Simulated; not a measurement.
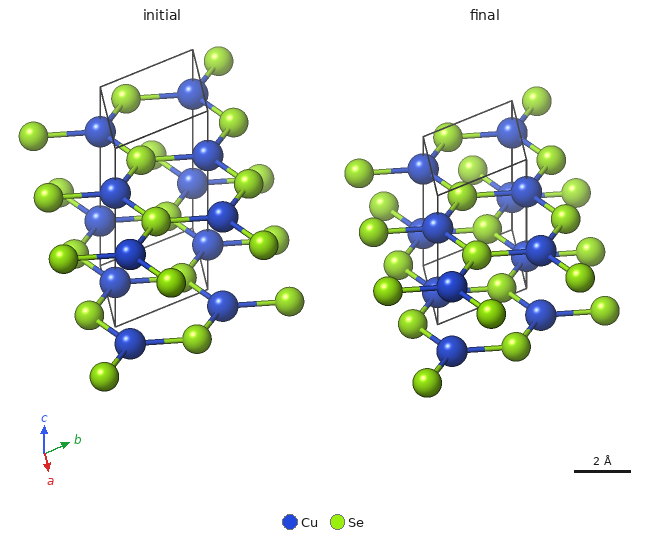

The structure of crystalline CuSe (a generated structure, set up in P6_3/mmc) (coarse preliminary run) before (left) and after (right) a relaxation, at one scale.

The picture is a ball-and-stick view of the cell of the calculation, repeated 2 × 1 × 1 with one cell outlined, seen from a free direction.

Method: DFT PBE+D3(BJ), scalar-relativistic, plane waves, PAW. Settings: plane-wave cutoff 420 eV; k-point mesh 6 × 6 × 2; occupations gaussian; smearing width 0.1 eV; collinear spin; cell and atoms relaxed; force threshold 0.04 eV/Å; at most 70 steps.

Question: Summarise the run.

Answer: The energy falls by 205 meV per atom in 7 accepted moves (8 points after the start). All forces vanish by symmetry, so only the cell relaxes. Pressure: −6.84 GPa at the start and 0.05 GPa at the end. At 1 point the geometry stayed and the basis and grid were re-selected for the new cell (energy shift of 1.4 meV per atom at most each time). No atom moves by more than 0.005 Å relative to the cell. The volume changes by −33.5 %, with a = b 4.180 → 4.012 Å (−4.0 %), c 7.560 → 5.459 Å (−27.8 %). Near-neighbour distances that change, for instance: Cu–Se 2.413 → 2.316 Å. The space group stays P6_3/mmc (No. 194). The program noted that the starting moments weren't kept. The run may lie on a higher electronic state than the lowest, so the end point isn't shown to be the ground-state structure. The run took 6.4 min on 1 thread of Arm Neoverse N1, with other jobs on the host, peak memory 0.44 GiB.

Limits of the set-up: the k-point mesh is coarse for a cell with partly filled bands.
